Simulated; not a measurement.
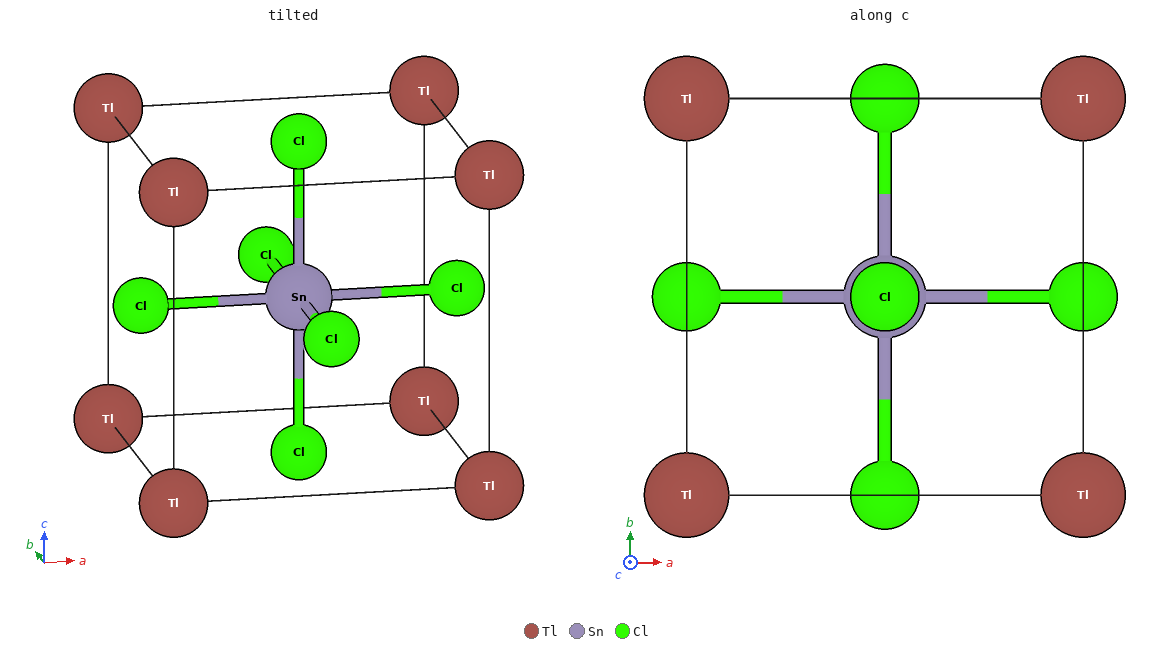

Crystal structure, ball-and-stick style, seen slightly off an axis and along the c axis. The frame is the conventional unit cell; atoms at its boundary are shown with their periodic copies.

TlSnCl$_{3}$, cubic perovskite, space group Pm-3m (No. 221), a = 5.517 Å, b = 5.517 Å, c = 5.517 Å, α = 90.00°, β = 90.00°, γ = 90.00°. Its origin is a structure type filled with these elements by a generator (whether the compound takes this form wasn't checked). Earlier steps of the study may have refined or changed the cell and positions. The program was used for an electronic-structure calculation on it.

This one geometry was computed with an electronic-structure code (DFT, plane waves, PAW) at six levels of theory: PBE, r2SCAN, HSE06, dielectric-dependent PBE0 (fraction 1/eps_inf of PBE), PBE0 and LDA. It was relaxed beforehand with r2SCAN.

Q: Which level gives the highest pressure at this volume, and what does that say about its equilibrium volume?

A: Highest: PBE (0.8 GPa), HSE06 (0.6 GPa), dielectric-dependent PBE0 (fraction 1/eps_inf of PBE) (0.7 GPa) and PBE0 (0.6 GPa), which points to the largest equilibrium volume. Lowest, with the smallest volume: LDA (-2.2 GPa). Levels within 0.5 GPa of each other can't be told apart.

Q: How does the band gap change with the level of theory?

A: LDA: a gap of 0.48 eV, indirect; PBE: a gap of 0.64 eV, indirect; r2SCAN: a gap of 0.73 eV, indirect; HSE06: a gap of 1.15 eV, indirect; dielectric-dependent PBE0 (fraction 1/eps_inf of PBE): a gap of 1.41 eV, indirect; PBE0: a gap of 1.79 eV, indirect.

Q: Collect the results in a table.

A:
| level | cutoff (eV) | k-mesh of the run's cell | gap (eV) | pressure (GPa) |
| --- | --- | --- | --- | --- |
| PBE | 420 | 6×6×6 | 0.64 | 0.8 |
| r2SCAN | 500 | 6×6×6 | 0.73 | -0.1 |
| HSE06 | 420 | 4×4×4 | 1.15 | 0.6 |
| dielectric-dependent PBE0 (fraction 1/eps_inf of PBE) | 420 | 4×4×4 | 1.41 | 0.7 |
| PBE0 | 420 | 4×4×4 | 1.79 | 0.6 |
| LDA | 420 | 6×6×6 | 0.48 | -2.2 |

Gaps are taken on the k-mesh, the band path or extra points of each run.

Run times: 6 timed runs behind this (inputs of 5 atoms) took 4.3 s to 2 min of wall time each (median 56 s), on 4 threads (processor not recorded). For example: LDA single point, 4.3 s; PBE band structure, 7 s; r2SCAN single point, 9.8 s; HSE06 single point, 1.7 min; PBE0 single point, 1.7 min. This isn't a like-for-like benchmark. The program was a development build.
